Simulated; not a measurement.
# Lattice dynamics of (ZnSe)1(CdS)3 [001] superlattice, started as zinc blende

Task: relax (ZnSe)1(CdS)3 [001] superlattice, started as zinc blende, then find its harmonic phonons.

Calculated with an electronic-structure code; DFT PBEsol, scalar-relativistic, plane waves, PAW.

The structure was built from a prototype and need not be the compound's stable phase.

### Step 1. The starting structure

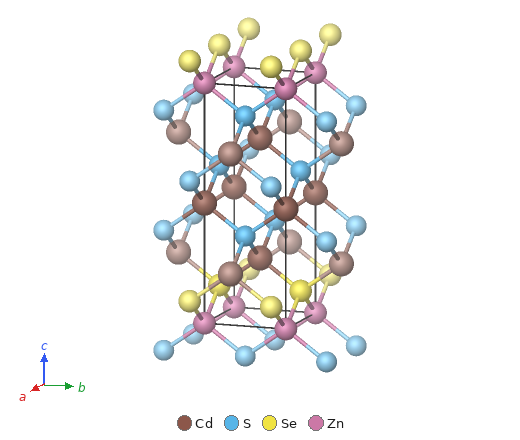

The starting structure, seen slightly off an axis (cadmium brown, sulfur blue, selenium yellow, zinc pink). Some periodic images of atoms are drawn too.

### Step 2. Rough relaxation

The start is far from rest, so a relaxation with loose tolerances brings it close first.

Contents of input.yaml:

```yaml
crystal:
  lattice:
    - [2.89125, 2.89125, 0.0]
    - [-2.89125, 2.89125, 0.0]
    - [0.0, 0.0, 11.565]
  atoms:
    - { symbol: Cd, position: [0.5, 0.5, 0.25] }
    - { symbol: Cd, position: [0.0, 0.0, 0.5] }
    - { symbol: Cd, position: [0.5, 0.5, 0.75] }
    - { symbol: S, position: [0.0, 0.5, 0.375] }
    - { symbol: S, position: [0.5, 0.0, 0.625] }
    - { symbol: S, position: [0.0, 0.5, 0.875] }
    - { symbol: Se, position: [0.5, 0.0, 0.125] }
    - { symbol: Zn, position: [0.0, 0.0, 0.0] }
kpoints:
  mp_grid: { grid: [6, 6, 2] }
hamiltonian:
  xc: pbesol
scf:
  occupations: { method: gaussian, width: 0.1 }
output:
  forces: true
  stress: true
  eigenvalues: true
relax:
  adjacent_minimum: "off"
  f_tol: 0.05
  max_steps: 80
  cell: { stress_tol: 0.5 }
```

Launch:

```bash
dft run input.yaml --threads 8 --pin off --max-ram 14336MiB --backend cpu --events-out ev --progress --plain --runs-dir out
```

Numbers of over 12 decimals in the logs are rounded to 6 here.

The log of the run:

```text
The last accepted step is kept in <dir> (removed where the run ends without a failure and the disk answers)
Engine: dft, aarch64-unknown-linux-gnu
Pseudopotentials: kind: paw
Pseudopotential: Cd, paw, valence charge 20, recommended cutoff 420 eV (normal), Cd.paw
Pseudopotential: S, paw, valence charge 6, recommended cutoff 420 eV (normal), S.paw
[...]
- [2.888714, 2.888714, 0]
    - [-2.869077, 2.869077, 0]
    - [0, 0, 11.603369]
  atoms:
    - { symbol: Cd, position: [0.5, 0.500000, 0.248415] }
    - { symbol: Cd, position: [0, 0, 0.503729] }
    - { symbol: Cd, position: [0.5, 0.500000, 0.758687] }
    - { symbol: S, position: [0, 0.5, 0.375236] }
    - { symbol: S, position: [0.5, 0, 0.630355] }
    - { symbol: S, position: [0, 0.5, 0.885995] }
    - { symbol: Se, position: [0.5, 0, 0.106811] }
    - { symbol: Zn, position: [0, 0, -0.00922775] }
[key lines of the parts left out:]
SCF converged after 4 iterations
Free energy (F): -35917.109533 eV
Fermi energy:    7.489691 eV
P = ⅓ Tr σ = 0.0172 GPa (0.172 kbar)
```

Wall time 24 s (8 threads of Arm Neoverse V2, shared host); peak memory 0.95 GiB.

The steps of the relaxation:

```csv
step,energy less that of the first step (eV),largest force component (eV/Å),pressure (GPa),volume (Å³)
1,0.0000,1.4773,0.35,193.35
2,-0.2402,0.1843,-0.58,194.36
3,-0.2509,0.0690,-0.03,192.47
4,-0.2515,0.0128,0.02,192.34
5*,-0.2513,0.0129,0.02,192.34
```

Relaxation steps marked * repeat the geometry before them on a plane-wave basis chosen anew for their cell, so energy and pressure can jump there.

The run keeps the 4 symmetry operations that it works with, so distortions that break them were not tested.

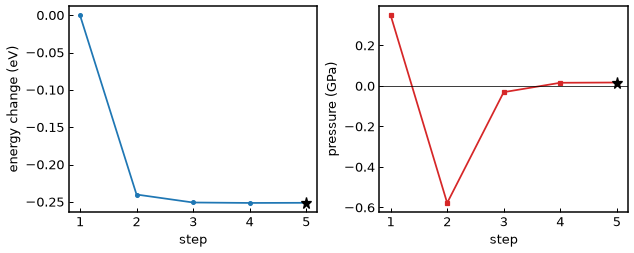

Energy and pressure along the relaxation. Stars mark steps on a basis chosen anew.

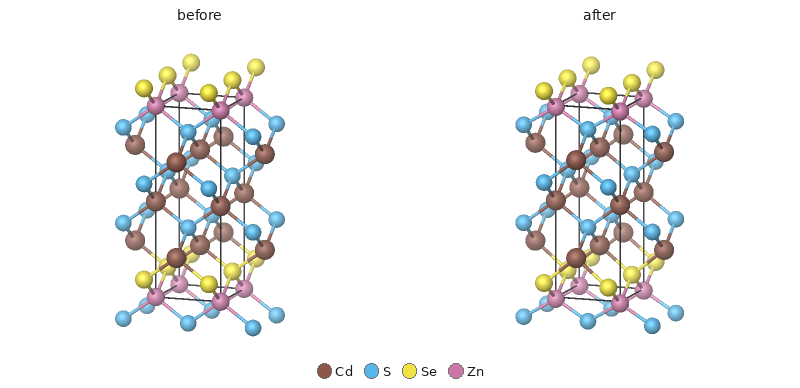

The structure before and after the relaxation, drawn at the same scale.

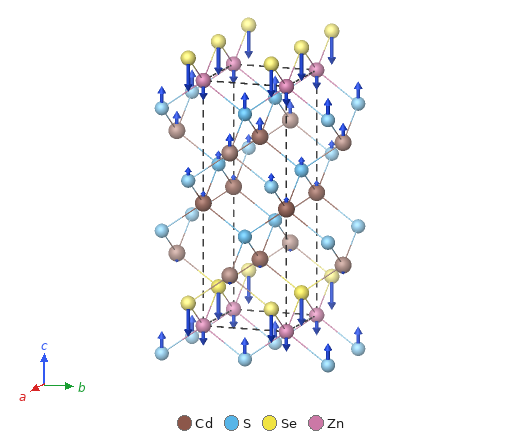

Displacements in the relaxation, exaggerated, measured against the changing cell; the longest in the cell stands for 0.21 Å. Some periodic images of atoms are drawn too.

```csv
"conventional cell, symmetrised",before,after,change
a (Å),4.089,4.057,-0.8 %
b (Å),4.089,4.085,-0.1 %
c (Å),11.565,11.603,+0.3 %
volume (Å³/atom),24.17,24.04,-0.5 %
```

The atoms that moved most (Å, as changes of fractional coordinates times the final cell):

```csv
atom,dx,dy,dz,length
Se7,0.000,0.000,-0.211,0.211
S6,0.000,0.000,0.128,0.128
Zn8,0.000,0.000,-0.107,0.107
Cd3,0.000,0.000,0.101,0.101
S5,0.000,0.000,0.062,0.062
Cd2,0.000,0.000,0.043,0.043
Cd1,0.000,0.000,-0.018,0.018
```

This step gave:

```
pressure           : 0.01721 GPa
gap on the k-mesh  : 0.9092 eV
volume per atom    : 24.04 Å³
direct gap on mesh : 0.9092 eV
```

In this step the volume went from 24.17 to 24.04 Å³/atom.

### Step 3. Bringing the structure to rest

The cell and atoms are relaxed, since residual forces and stress would shift the frequencies.

Contents of input.yaml:

```yaml
crystal:
  lattice:
    - [2.8887138608, 2.8887138608, 0.0]
    - [-2.8690774992, 2.8690774992, 0.0]
    - [0.0, 0.0, 11.6033694764]
  atoms:
    - { symbol: Cd, position: [0.5, 0.5, 0.2484145637] }
    - { symbol: Cd, position: [0.0, 0.0, 0.5037288925] }
    - { symbol: Cd, position: [0.5, 0.5, 0.7586873485] }
    - { symbol: S, position: [0.0, 0.5, 0.3752362694] }
    - { symbol: S, position: [0.5, 0.0, 0.6303546477] }
    - { symbol: S, position: [0.0, 0.5, 0.8859949379] }
    - { symbol: Se, position: [0.5, 0.0, 0.106811095] }
    - { symbol: Zn, position: [0.0, 0.0, -0.0092277548] }
kpoints:
  mp_grid: { grid: [6, 6, 2] }
hamiltonian:
  xc: pbesol
scf:
  occupations: { method: gaussian, width: 0.02 }
output:
  forces: true
  stress: true
  eigenvalues: true
relax:
  adjacent_minimum: "off"
  f_tol: 0.005
  max_steps: 80
  cell: { stress_tol: 0.05 }
```

The log of the run:

```text
[...]
Crystal: 8 atoms, lattice volume = 192.336 Å³
Basis set: ecut = 420 eV, 3775 PW (Γ), exchange–correlation on 60×60×160 points (8 copies of the dense FFT grid, shifted against one another)
Bands: 64, of which v1, the nominal top of the filled ones, is band 53 counted from 1 (52 counted from 0)
Symmetry: 4 space group operations
[...]
k-points: 32 of 72
[...]
- [-2.867921, 2.867921, 0]
    - [0, 0, 11.615127]
  atoms:
    - { symbol: Cd, position: [0.5, 0.5, 0.248407] }
    - { symbol: Cd, position: [0, 0, 0.503674] }
    - { symbol: Cd, position: [0.5, 0.5, 0.758606] }
    - { symbol: S, position: [0, 0.500000, 0.375259] }
    - { symbol: S, position: [0.500000, 0, 0.630328] }
    - { symbol: S, position: [0, 0.500000, 0.885973] }
    - { symbol: Se, position: [0.500000, 0, 0.106955] }
    - { symbol: Zn, position: [0, 0, -0.0092006] }
[key lines of the parts left out:]
SCF converged after 4 iterations
Free energy (F): -35917.109595 eV
Fermi energy:    7.487079 eV
P = ⅓ Tr σ = 0.0045 GPa (0.045 kbar)
```

Elapsed: 14 s, on 8 threads; peak memory 0.96 GiB; 1.7 min of CPU time.

Step by step:

```csv
step,energy less that of the first step (eV),largest force component (eV/Å),pressure (GPa),volume (Å³)
1,0.0000,0.0129,0.02,192.34
2,-0.0001,0.0026,0.00,192.38
3*,-0.0001,0.0026,0.00,192.38
```

Relaxation steps marked * repeat the geometry before them on a plane-wave basis chosen anew for their cell, so energy and pressure can jump there.

The run keeps the 4 symmetry operations that it works with, so distortions that break them were not tested.

```csv
"conventional cell, symmetrised",before,after,change
a (Å),4.057,4.056,-0.0 %
b (Å),4.085,4.084,-0.0 %
c (Å),11.603,11.615,+0.1 %
volume (Å³/atom),24.04,24.05,+0.0 %
```

This step gave:

```
pressure           : 0.004481 GPa
gap on the k-mesh  : 0.9076 eV
volume per atom    : 24.05 Å³
direct gap on mesh : 0.9076 eV
```

In this step the volume went from 24.04 to 24.05 Å³/atom.

### Step 4. Relaxing to small forces for the phonons

Phonons need a cell at rest on their own settings, so the relaxation is repeated with tight tolerances on forces and stress on the k mesh and occupations of the first response run.

Contents of input.yaml:

```yaml
crystal:
  lattice:
    - [2.8875534491, 2.8875534491, 0.0]
    - [-2.8679206314, 2.8679206314, 0.0]
    - [0.0, 0.0, 11.615127266]
  atoms:
    - { symbol: Cd, position: [0.5, 0.5, 0.2484066359] }
    - { symbol: Cd, position: [0.0, 0.0, 0.5036736616] }
    - { symbol: Cd, position: [0.5, 0.5, 0.7586063962] }
    - { symbol: S, position: [0.0, 0.5, 0.3752586272] }
    - { symbol: S, position: [0.5, 0.0, 0.6303278719] }
    - { symbol: S, position: [0.0, 0.5, 0.8859726305] }
    - { symbol: Se, position: [0.5, 0.0, 0.1069547775] }
    - { symbol: Zn, position: [0.0, 0.0, -0.0092006007] }
kpoints:
  mp_grid: { grid: [8, 8, 2] }
hamiltonian:
  xc: pbesol
scf:
  occupations: { method: fixed }
output:
  forces: true
  stress: true
  eigenvalues: true
relax:
  adjacent_minimum: "off"
  f_tol: 0.001
  max_steps: 60
  cell: { stress_tol: 0.01 }
```

The log of the run:

```text
[...]
Crystal: 8 atoms, lattice volume = 192.376 Å³
Basis set: ecut = 420 eV, 3775 PW (Γ), exchange–correlation on 60×60×160 points (8 copies of the dense FFT grid, shifted against one another)
Bands: 64, of which v1, the nominal top of the filled ones, is band 53 counted from 1 (52 counted from 0)
Symmetry: 4 space group operations
[...]
k-points: 50 of 128
[...]
- [2.885280, 2.885280, 0]
    - [-2.865899, 2.865899, 0]
    - [0, 0, 11.632415]
  atoms:
    - { symbol: Cd, position: [0.5, 0.5, 0.248404] }
    - { symbol: Cd, position: [0, 0, 0.503651] }
    - { symbol: Cd, position: [0.5, 0.5, 0.758562] }
    - { symbol: S, position: [0, 0.500000, 0.375289] }
    - { symbol: S, position: [0.5, 0, 0.630345] }
    - { symbol: S, position: [0, 0.500000, 0.885977] }
    - { symbol: Se, position: [0.5, 0, 0.106999] }
    - { symbol: Zn, position: [0, 0, -0.00922611] }
[key lines of the parts left out:]
SCF converged after 6 iterations
Free energy (F): -35917.114610 eV
Fermi energy:    7.034332 eV
P = ⅓ Tr σ = 0.0001 GPa (0.001 kbar)
```

The job ended after 46 s (8 threads; peak memory 1.1 GiB; 5.9 min of CPU time).

Step by step:

```csv
step,energy less that of the first step (eV),largest force component (eV/Å),pressure (GPa),volume (Å³)
1,0.0000,0.0034,0.00,192.38
2,0.0000,0.0018,0.00,192.38
3,0.0000,0.0012,0.00,192.38
4,-0.0001,0.0028,0.00,192.37
5,0.0000,0.0002,0.00,192.38
6*,0.0000,0.0002,0.00,192.38
```

Relaxation steps marked * repeat the geometry before them on a plane-wave basis chosen anew for their cell, so energy and pressure can jump there. Relaxation step 4 was tried and not accepted.

The run keeps the 4 symmetry operations that it works with, so distortions that break them were not tested.

```csv
"conventional cell, symmetrised",before,after,change
a (Å),4.056,4.053,-0.1 %
b (Å),4.084,4.080,-0.1 %
c (Å),11.615,11.632,+0.1 %
volume (Å³/atom),24.05,24.05,-0.0 %
```

The relaxed structure:

```cif
data_structure
_symmetry_space_group_name_H-M 'P 1'
_symmetry_Int_Tables_number 1
_cell_length_a 4.0804
_cell_length_b 4.0530
_cell_length_c 11.6324
_cell_angle_alpha 90.000
_cell_angle_beta 90.000
_cell_angle_gamma 90.000
_cell_volume 192.38
loop_
_atom_site_label
_atom_site_type_symbol
_atom_site_fract_x
_atom_site_fract_y
_atom_site_fract_z
_atom_site_occupancy
Cd1 Cd 0.50000 0.50000 0.24840 1
Cd2 Cd 0.00000 0.00000 0.50365 1
Cd3 Cd 0.50000 0.50000 0.75856 1
S4 S 0.00000 0.50000 0.37529 1
S5 S 0.50000 0.00000 0.63034 1
S6 S 0.00000 0.50000 0.88598 1
Se7 Se 0.50000 0.00000 0.10700 1
Zn8 Zn 0.00000 0.00000 0.99077 1
```

This step gave:

* pressure: 7.79e-5 GPa
* gap on the k-mesh: 0.9059 eV
* direct gap on mesh: 0.9059 eV

The largest force component left is 0.16 meV/Å and the pressure is 0.000 GPa, within the tolerances set. The cell now holds 24.05 Å³/atom.

(Part 1 of 3 ends here.)

[Logs are printed without paths, hosts, clocks, repeated set-up lines and the standing remarks that a program may print on its own settings, such as how far it seeks lower states.]

[Hosts, paths, dates, database ids (printed as entryN), source tags and the programs' standing remarks are cut or masked in the printed files.]
